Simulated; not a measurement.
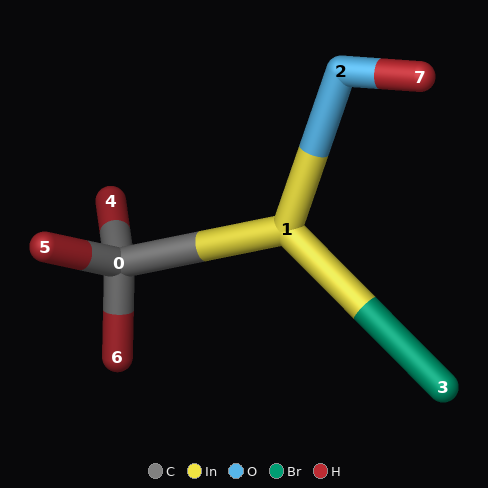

The picture shows the input geometry. Atoms are numbered from 0, in the order of the input.

Input:

```yaml
crystal:
  periodic: [false, false, false]
  atoms:
    - {symbol: C, position_ang: [-0.552802, 1.382809, 0.183223]}
    - {symbol: In, position_ang: [0.087203, -0.622693, -0.094719]}
    - {symbol: O, position_ang: [1.961745, -1.243234, -0.160245]}
    - {symbol: Br, position_ang: [-1.455283, -2.549864, -0.385742]}
    - {symbol: H, position_ang: [-0.088972, 2.015464, -0.573065]}
    - {symbol: H, position_ang: [-0.242343, 1.722340, 1.171225]}
    - {symbol: H, position_ang: [-1.636501, 1.431018, 0.098069]}
    - {symbol: H, position_ang: [2.019154, -2.192942, -0.294646]}
basis:
  gaussian: {orbitals: def2-SVP}
hamiltonian: {xc: {name: PBE}, dispersion: d4}
md: {timestep: 0.5 fs, n_steps: 20, ensemble: nve, temperature: 1000, initial_velocities: maxwell_boltzmann, seed: 163}
```

It was started with:

```sh
dft run in.yaml --threads 2 --pin off --events-out ev --progress --plain --max-ram 22528MiB --backend cpu
```

Result (its end):

```
mean field -78345.60756422 eV, -2879.1479734248 hartree, gradient 1.5e-5 eV, S^2 0.000000; 1 other end points of the search recorded, 0 dependent functions left out
the calculation of the forces begins
reference -78345.60761101 eV, -2879.1479751445 hartree; 37, 37 occupied and 69, 69 virtual orbitals, 1194 factors
md step    20: t =    10.00 fs  T =   443.4 K  F+E_penalty+E_count = -78345.76170786 eV  E_kin = 0.343883 eV  conserved = -78345.41782445 eV  (29 SCF iters, 3 dispersion substeps)
Total energy: -78345.76175466 eV, -2879.1536398190 hartree
Atom 0 at    -0.505580     1.228559     0.232613 Å, force    -0.233837     1.851199     0.136226 eV/Å
Atom 1 at     0.064506    -0.619739    -0.117088 Å, force     2.148017    -2.673976     0.037979 eV/Å
Atom 2 at     2.045801    -1.214729    -0.104620 Å, force    -0.959458    -0.932697    -0.181135 eV/Å
Atom 3 at    -1.448494    -2.529826    -0.374570 Å, force    -0.499706    -0.707925    -0.163820 eV/Å
Atom 4 at     0.013454     1.765260    -0.551096 Å, force    -0.031497     0.884565    -0.637681 eV/Å
Atom 5 at    -0.179990     1.626488     1.176650 Å, force     0.365149     0.247700     1.001132 eV/Å
Atom 6 at    -1.573906     1.250629     0.167317 Å, force    -1.178875     0.440009    -0.260513 eV/Å
Atom 7 at     1.942161    -2.205855    -0.200300 Å, force     0.390207     0.891125     0.067814 eV/Å
Dipole moment:    -0.146756     0.431932     0.023113 e Å
```

The calculation finished and met its thresholds.

Time and hardware: the run behind this (8 atoms in its input) took 29 s (wall time) on 2 threads of AMD EPYC 7R13. The host was shared, and the program was a development build.
